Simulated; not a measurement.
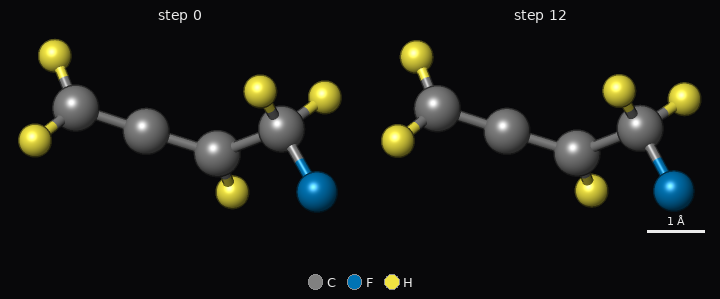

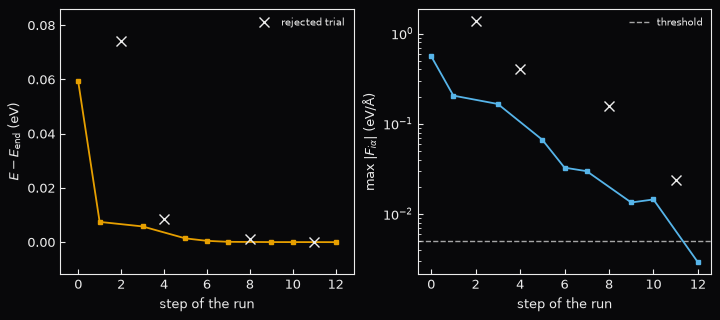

First and last geometry of a relaxation of C4H5F, with the history of the run. Style: ball-and-stick. Shown from a free direction.

The start comes from PBE-D4/def2-SVP.

The calculation used RKS PBE0-D4/def2-TZVP.

Input
```yaml
crystal:
  periodic: [false, false, false]
  atoms:
    - {symbol: C, position_ang: [0.193718, 1.262792, 1.700327]}
    - {symbol: C, position_ang: [-0.109593, 0.309639, 0.845164]}
    - {symbol: C, position_ang: [-0.415464, -0.631722, -0.027315]}
    - {symbol: C, position_ang: [0.087033, -0.655518, -1.445655]}
    - {symbol: F, position_ang: [0.768887, -1.839803, -1.701371]}
    - {symbol: H, position_ang: [1.070670, 1.178225, 2.365135]}
    - {symbol: H, position_ang: [-0.419327, 2.176528, 1.786202]}
    - {symbol: H, position_ang: [-1.083142, -1.460883, 0.273090]}
    - {symbol: H, position_ang: [-0.771164, -0.597334, -2.154868]}
    - {symbol: H, position_ang: [0.761482, 0.207076, -1.637709]}
basis:
  gaussian: {orbitals: def2-TZVP}
hamiltonian: {xc: pbe0, dispersion: d4}
relax: {f_tol: 0.005, max_steps: 150}
```

Q: Did the run converge, and what did it change?

A: It converged. F5 moves most after the best rigid fit: 0.062 Å. Largest moves by element: F 0.062 Å, H 0.051 Å, C 0.031 Å. Some distances before and after: C3–H8 1.106 → 1.087 Å, C1–H6 1.104 → 1.085 Å, C1–C2 1.316 → 1.299 Å, C3–C4 1.505 → 1.492 Å. The energy falls by 0.059 eV in 8 accepted moves (12 points after the start). Largest force component: 0.56 eV/Å at the start, 0.0029 eV/Å at the end. The line search rejected the trial steps at points 2, 4, 8, 11 of the run, counted from 0. The run took roughly 120 core-seconds on a shared host.
